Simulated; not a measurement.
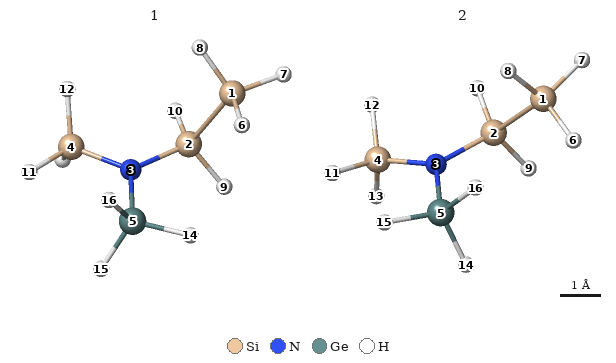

Two geometries of GeSi₃NH₁₁, drawn at one scale. One is the start of a relaxation, the other its converged end. A ball-and-stick model, seen from a free direction.

Theory: RKS PBE0-D4/def2-TZVP. Settings: force threshold 0.005 eV/Å; at most 150 steps.

Q: Which geometry has the lower energy?

A: Structure 1 is the relaxed one. The start comes from PBE-D4/def2-SVP. Over 36 accepted moves (38 points after the start) the energy falls by 2.30 kcal/mol. Largest force component: 0.45 eV/Å at the start, 0.0041 eV/Å at the end. The line search rejected the trial steps at points 10, 28 of the run, counted from 0. H15 moves most after the best rigid fit: 1.74 Å. Largest moves by element: H 1.74 Å, Si 0.49 Å, Ge 0.25 Å, N 0.15 Å. Among the contacts that change: N3–Si4 1.766 → 1.729 Å, N3–Ge5 1.876 → 1.854 Å, Ge5–H14 1.555 → 1.537 Å, Si1–Si2 2.363 → 2.345 Å. Among the angles between lasting bonds that change: N3–Ge5–H14 110.9° → 106.4°, Si2–Si1–H7 108.3° → 111.2°, Si2–Si1–H6 112.6° → 110.0°. Among other motions, groups turn about N3–Ge5 by about 75°, Si2–N3 by about 30°. Cost: 5.7 min on 4 threads of Arm Neoverse V1, on a shared host.
